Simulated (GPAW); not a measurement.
# Eigenchannels: Re chain with two Cu atoms in line

The transmission of a Re chain with two Cu atoms in line is taken apart here into eigenchannels, independent ways through the junction (PBE in GPAW, DZP basis). They are numbered by size at each energy, so that one number can stand for different waves at different energies. At some energies further channels pass something, which are left out here. The atoms stand where they were built, without relaxation. Spin–orbit coupling is left out. Both spins are treated alike.

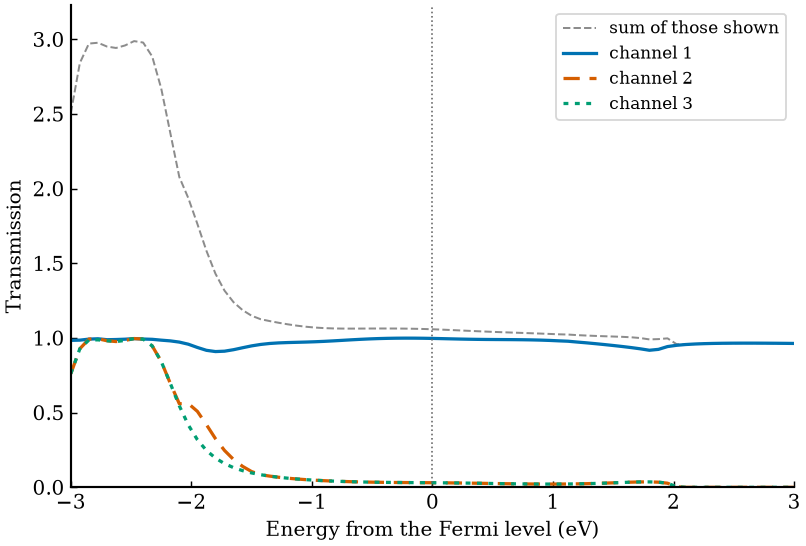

At the Fermi level channel 1, channel 2 and channel 3 pass 1.00, 0.03 and 0.03 of an electron wave for each spin; at low temperature one of them carries about 95 % of the current. In this window channel 2 passes more than a tenth only up to −1.50 eV. The leads are straight, evenly spaced chains, which a free chain of such atoms needn't be.

Unless a measurement is named, the values are calculated.

Run time: 3.2 min on 1 thread of Intel Xeon Platinum 8488C (Sapphire Rapids), shared host (GPAW, transmission, PBE, LCAO, CuRe7, 16 atoms, k-mesh 1×1×2, basis dzp, transverse mesh 1×1).
